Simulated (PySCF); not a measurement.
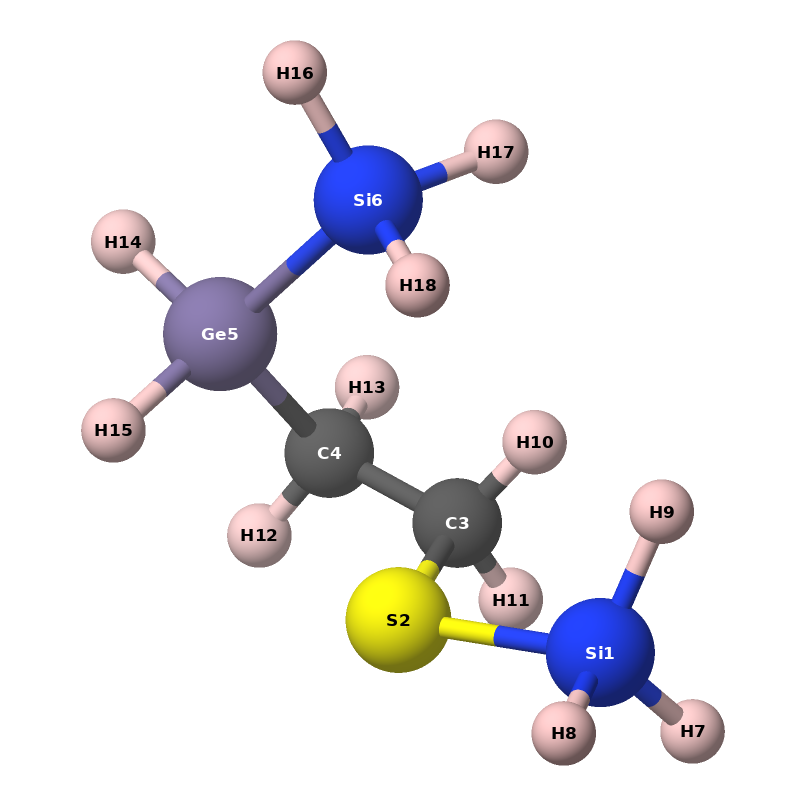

Computed geometry: GFN2-xTB optimisation. No frequency run is at hand to confirm it as a minimum. Properties computed with B3LYP/pcJ-1 (pcSseg-1 on Ge) indirect spin-spin coupling, non-relativistic, gas phase (PySCF 2.14.0). Isotopes: 13C, 1H, 33S, 29Si.

Give the spin–spin coupling constants of these pairs, with the number of bonds between them: Si1/S2, Si6/H18, Si1/C3, Si6/H14, Si1/H10, Si1/C4, C3/Si6.

```json
{"pair": "Si1, S2", "bonds apart": "1", "J (Hz)": "24.3"}
{"pair": "Si6, H18", "bonds apart": "1", "J (Hz)": "−213.8"}
{"pair": "Si1, C3", "bonds apart": "2", "J (Hz)": "1.1"}
{"pair": "Si6, H14", "bonds apart": "2", "J (Hz)": "−14.4"}
{"pair": "Si1, H10", "bonds apart": "3", "J (Hz)": "−5.1"}
{"pair": "Si1, C4", "bonds apart": "3", "J (Hz)": "−6.5"}
{"pair": "C3, Si6", "bonds apart": "3", "J (Hz)": "−1.8"}
```

The geometry is semi-empirical. Around Ge, Si such bond lengths and angles can be off by a tenth of an ångström or more and by several degrees, and values that hang on the shape move with them.

Cost: the PySCF run behind this (18 atoms in its input) took 4.6 min of wall time on one thread (processor not recorded).
